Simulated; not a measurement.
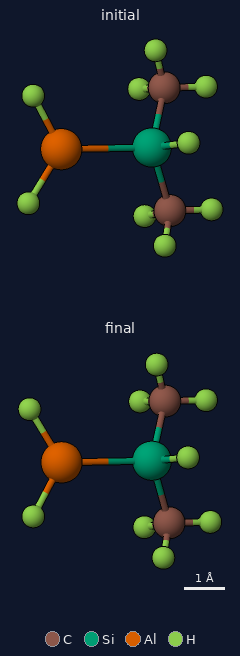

The structure of C2H9AlSi before (top) and after (bottom) a relaxation, at one scale.

Style: ball-and-stick. Shown at a tilt.

The start comes from PBE-D4/def2-SVP.

Level of theory: RKS PBE0-D4/def2-TZVP. Settings: force threshold 0.005 eV/Å; at most 150 steps.

**Summarise the run.**

After 13 geometry steps the energy has fallen by 0.042 eV. The largest force component goes from 0.53 to 0.00092 eV/Å. The forces were under the threshold at step 4 (counted from 0), but the run went on from there. The largest move after the best rigid fit is that of an H atom, 0.26 Å. Largest moves by element: H 0.26 Å, C 0.04 Å, Si 0.01 Å, Al 0.01 Å. Among the contacts that change: C–Si 1.906 → 1.884 Å, H–Si 1.519 → 1.501 Å, Al–H 1.611 → 1.594 Å, C–H 1.110 → 1.093 Å.

A run of the PBE0-D4/def2-TZVP relaxation behind this (13 atoms in its input) took 41 s on 4 threads of Arm Neoverse V1. The host was shared, so the time is rough. The program was a development build.
